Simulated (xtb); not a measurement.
Geometry relaxation of CH2ClFZn (part 1 of 2)

- system: CH2ClFZn, SMILES [F][Zn][CH2]Cl
- method: GFN2-xTB (xtb 6.7.1)

The geometry comes from this level: GFN2-xTB.

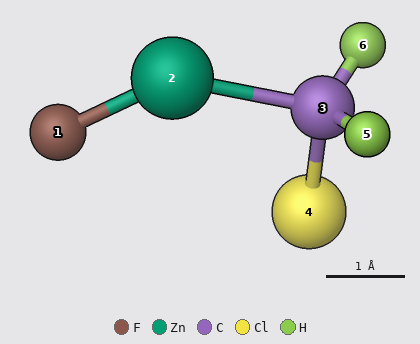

The starting structure (ball-and-stick view, seen at a tilt; atoms are numbered from 1 in the order of the input). Sticks mark near contacts. Bond lengths as drawn: C–Cl 1.76 Å, C–H 1.08 Å, C–Zn 2.01 Å and F–Zn 1.72 Å.

Key numbers

| quantity | value |
| --- | --- |
| outcome | converged |
| electrons treated | 22 |
| total energy | −12.997848 hartree |
| dispersion energy | −0.002943 hartree |
| basis functions | 24 |
| HOMO | −11.46 eV |
| LUMO | −8.19 eV |
| zero-point energy | 0.027482 hartree |
| dipole moment | 4.38 D |
| wavenumbers, lowest and highest | 64 and 3032 cm⁻¹ |
| hardware | 1 thread of Intel Xeon (Granite Rapids), 192 GiB of memory available, shared host |
| peak memory | 0.07 GiB |

The input (struc.tmol)
```
$coord
     -0.435355104591     -4.903631423530      1.176467896147  f
      0.945845719898     -1.973535478253      1.465010178116  zn
      0.279263726697      1.386926694647     -0.189577324822  c
     -2.239155382330      0.562174624815     -2.202986024305  cl
      1.821695984139      2.083649819535     -1.340590610071  h
     -0.372294943813      2.844434660048      1.091694782196  h
$end
```

Run as:
```bash
xtb struc.tmol --gfn 2 --chrg 0 --ohess tight > out.txt
```

Log
```
* xtb version 6.7.1
   ID    Z sym.   atoms
    1    9 f      1
    2   30 zn     2
    3    6 c      3
    4   17 cl     4
    5    1 h      5, 6

           -------------------------------------------------
          |                Calculation Setup                |
           -------------------------------------------------

          program call               : xtb struc.tmol --gfn 2 --chrg 0 --ohess tight
          coordinate file            : struc.tmol
          omp threads                :                     1

           -------------------------------------------------
          |                 G F N 2 - x T B                 |
           -------------------------------------------------

      * Hamiltonian:
        H0-scaling (s, p, d)           1.850000    2.230000    2.230000
        zeta-weighting                 0.500000
      * Dispersion:
        s8                             2.700000
        a1                             0.520000
        a2                             5.000000
        s9                             5.000000
      * Repulsion:
        kExp                           1.500000    1.000000
        rExp                           1.000000
      * Coulomb:
        alpha                          2.000000
        third order                    shell-resolved
        anisotropic                    true
        a3                             3.000000
        a5                             4.000000
        cn-shift                       1.200000
        cn-exp                         4.000000
        max-rad                        5.000000

          ...................................................
          :                      SETUP                      :
          :.................................................:
          :  # basis functions                  24          :
          :  # atomic orbitals                  23          :
          :  # shells                           11          :
          :  # electrons                        22          :
          :  max. iterations                   250          :
          :  Hamiltonian                  GFN2-xTB          :
          :  restarted?                      false          :
          :  GBSA solvation                  false          :
          :  PC potential                    false          :
          :  electronic temp.          300.0000000     K    :
          :  accuracy                    1.0000000          :
          :  -> integral cutoff          0.2500000E+02      :
          :  -> integral neglect         0.1000000E-07      :
          :  -> SCF convergence          0.1000000E-05 Eh   :
          :  -> wf. convergence          0.1000000E-03 e    :
          :  Broyden damping             0.4000000          :
          :  net charge                          0          :
          :  unpaired electrons                  0          :
          ...................................................

 iter      E             dE          RMSdq      gap      omega  full diag
   1    -12.8631659 -0.128632E+02  0.112E+01    3.64       0.0  T
   2    -12.7892407  0.739252E-01  0.811E+00    4.34       1.0  T
   3    -12.9459764 -0.156736E+00  0.516E+00    3.16       1.0  T
   4    -13.0403659 -0.943895E-01  0.119E+00    3.33       1.0  T
   5    -13.0431420 -0.277617E-02  0.518E-01    3.30       1.0  T
   6    -13.0433286 -0.186513E-03  0.324E-01    3.25       1.0  T
   7    -13.0434362 -0.107685E-03  0.131E-01    3.28       1.0  T
   8    -13.0434561 -0.198184E-04  0.697E-02    3.27       1.0  T
   9    -13.0434544  0.170387E-05  0.458E-02    3.29       1.0  T
  10    -13.0434681 -0.137866E-04  0.357E-02    3.27       1.1  T
  11    -13.0434713 -0.320255E-05  0.478E-03    3.28       8.5  T
  12    -13.0434714 -0.838766E-08  0.577E-03    3.28       7.1  T
  13    -13.0434714 -0.654783E-07  0.277E-03    3.28      14.8  T
  14    -13.0434715 -0.346497E-07  0.176E-03    3.28      23.2  T
  15    -13.0434715 -0.164012E-07  0.202E-04    3.28     202.1  T
  16    -13.0434715 -0.689688E-10  0.357E-05    3.28    1144.4  T

   *** convergence criteria satisfied after 16 iterations ***

         #    Occupation            Energy/Eh            Energy/eV
      -------------------------------------------------------------
         1        2.0000           -1.0769613             -29.3056
       ...           ...                  ...                  ...
         5        2.0000           -0.5371391             -14.6163
         6        2.0000           -0.5264047             -14.3242
         7        2.0000           -0.4689006             -12.7594
         8        2.0000           -0.4571645             -12.4401
         9        2.0000           -0.4545748             -12.3696
        10        2.0000           -0.4397036             -11.9649
        11        2.0000           -0.4212304             -11.4623 (HOMO)
        12                         -0.3008035              -8.1853 (LUMO)
        13                         -0.1784536              -4.8560
        14                         -0.1037513              -2.8232
        15                         -0.0093158              -0.2535
        16                         -0.0045093              -0.1227
       ...                                ...                  ...
        23                          0.4943825              13.4528
      -------------------------------------------------------------
                  HL-Gap            0.1204269 Eh            3.2770 eV
             Fermi-level           -0.3610169 Eh           -9.8238 eV

 SCC (total)                   0 d,  0 h,  0 min,  0.003 sec
 SCC setup                      ...        0 min,  0.000 sec (  1.768%)
 Dispersion                     ...        0 min,  0.000 sec (  0.676%)
 classical contributions        ...        0 min,  0.000 sec (  0.261%)
 integral evaluation            ...        0 min,  0.000 sec ( 15.917%)
 iterations                     ...        0 min,  0.002 sec ( 58.013%)
 molecular gradient             ...        0 min,  0.001 sec ( 21.979%)
 printout                       ...        0 min,  0.000 sec (  1.184%)

         :::::::::::::::::::::::::::::::::::::::::::::::::::::
         ::                     SUMMARY                     ::
         :::::::::::::::::::::::::::::::::::::::::::::::::::::
         :: total energy             -12.997848302774 Eh    ::
         :: gradient norm              0.000614948731 Eh/a0 ::
         :: HOMO-LUMO gap              3.276983416451 eV    ::
         ::.................................................::
         :: SCC energy               -13.043470821295 Eh    ::
         :: -> isotropic ES            0.078130984501 Eh    ::
         :: -> anisotropic ES          0.000549826642 Eh    ::
         :: -> anisotropic XC          0.000774972102 Eh    ::
         :: -> dispersion             -0.002942889793 Eh    ::
         :: repulsion energy           0.045622518521 Eh    ::
         :: add. restraining           0.000000000000 Eh    ::
         :: total charge               0.000000000000 e     ::
         :::::::::::::::::::::::::::::::::::::::::::::::::::::

      -----------------------------------------------------------
     |                   =====================                   |
     |                        A N C O P T                        |
     |                   =====================                   |
     |               Approximate Normal Coordinate               |
     |                Rational Function Optimizer                |
      -----------------------------------------------------------
      -----------------------------------------------------------
     |                   =====================                   |
     |                        A N C O P T                        |
     |                   =====================                   |
     |               Approximate Normal Coordinate               |
     |                Rational Function Optimizer                |
      -----------------------------------------------------------

          ...................................................
          :                      SETUP                      :
          :.................................................:
          :   optimization level             tight          :
          :   max. optcycles                   200          :
          :   ANC micro-cycles                  20          :
          :   degrees of freedom                12          :
          :.................................................:
          :   RF solver                   davidson          :
          :   write xtbopt.log                true          :
          :   linear?                        false          :
          :   energy convergence         0.1000000E-05 Eh   :
          :   grad. convergence          0.8000000E-03 Eh/α :
          :   maxmium RF displ.          1.0000000          :
          :   Hlow (freq-cutoff)         0.1000000E-01      :
          :   Hmax (freq-cutoff)         5.0000000          :
          :   S6 in model hess.         20.0000000          :
          ...................................................

generating ANC from exact Hessian ...
Using Lindh-Hessian (1995)
 Shifting diagonal of input Hessian by    2.6856402878223107E-003
 Lowest  eigenvalues of input Hessian
    0.000000    0.000000    0.000000    0.000000    0.000000    0.000000
    0.010000    0.010151    0.029739    0.036961    0.075325    0.084819
    0.128721    0.261480    0.717229    1.073852    1.105469    1.142539
 Highest eigenvalues
    0.128721    0.261480    0.717229    1.073852    1.105469    1.142539

........................................................................
.............................. CYCLE    1 ..............................
........................................................................

 iter      E             dE          RMSdq      gap      omega  full diag
   1    -13.0434715 -0.130435E+02  0.679E-06    3.28       0.0  T
   2    -13.0434715  0.159872E-13  0.384E-06    3.28   10635.4  T
   3    -13.0434715  0.515143E-13  0.416E-06    3.28    9813.0  T
     SCC iter.                  ...        0 min,  0.000 sec
     gradient                   ...        0 min,  0.001 sec
 * total energy  :   -12.9978483 Eh     change       -0.1367795E-11 Eh
   gradient norm :     0.0006148 Eh/α   predicted     0.0000000E+00 (-100.00%)
   displ. norm   :     0.0058525 α      lambda       -0.6941503E-06
   maximum displ.:     0.0041243 α      in ANC's #1, #3, #4, ...

   *** GEOMETRY OPTIMIZATION CONVERGED AFTER 1 ITERATIONS ***

------------------------------------------------------------------------
 total energy gain   :        -0.0000000 Eh       -0.0000 kcal/mol
 total RMSD          :         0.0000000 a0        0.0000 Å
 total power (kW/mol):        -0.0000000 (step)   -0.0000 (real)
------------------------------------------------------------------------

 ANCopt (total)                0 d,  0 h,  0 min,  0.002 sec
 optimizer setup                ...        0 min,  0.000 sec (  2.017%)
 model hessian                  ...        0 min,  0.000 sec (  4.347%)
 ANC generation                 ...        0 min,  0.000 sec (  2.212%)
 coordinate transformation      ...        0 min,  0.000 sec (  0.400%)
 single point calculation       ...        0 min,  0.001 sec ( 83.488%)
 optimization log               ...        0 min,  0.000 sec (  2.067%)
 hessian update                 ...        0 min,  0.000 sec (  0.028%)
 rational function              ...        0 min,  0.000 sec (  3.043%)

================
 final structure:
================
$coord
       -0.43535510459100       -4.90363142353000        1.17646789614700      f
        0.94584571989800       -1.97353547825300        1.46501017811600      zn
        0.27926372669700        1.38692669464700       -0.18957732482200      c
       -2.23915538233000        0.56217462481500       -2.20298602430500      cl
        1.82169598413900        2.08364981953500       -1.34059061007100      h
       -0.37229494381300        2.84443466004800        1.09169478219600      h
$end

 Bond Distances (Angstroems)
 ---------------------------
F1-Zn2=1.7210        Zn2-F1=1.7210        Zn2-C3=2.0133        C3-Zn2=2.0133        C3-Cl4=1.7612        C3-H5=1.0831
C3-H6=1.0833         Cl4-C3=1.7612        H5-C3=1.0831         H6-C3=1.0833
 C  H  Rav=1.0832 sigma=0.0001  Rmin=1.0831  Rmax=1.0833     2
 Cl C  Rav=1.7612 sigma=0.0000  Rmin=1.7612  Rmax=1.7612     1
 Zn C  Rav=2.0133 sigma=0.0000  Rmin=2.0133  Rmax=2.0133     1
 Zn F  Rav=1.7210 sigma=0.0000  Rmin=1.7210  Rmax=1.7210     1

 selected bond angles (degree)
 --------------------
C3-Zn2-F1=133.06               Cl4-C3-Zn2=100.18              H5-C3-Zn2=114.41               H5-C3-Cl4=108.32
H6-C3-Zn2=114.36               H6-C3-Cl4=108.32               H6-C3-H5=110.46

 selected dihedral angles (degree)
 ---------------------------------
Cl4-C3-Zn2-F1=359.32          H5-C3-Zn2-F1=243.71           H6-C3-Zn2-F1=114.90
           -------------------------------------------------
          |                Final Singlepoint                |
           -------------------------------------------------
```

The xtb run behind this (6 atoms in its input) took 0.08 s of wall time on one thread of Intel Xeon 6975P-C (Granite Rapids). The machine was shared with other jobs, which can slow a run.
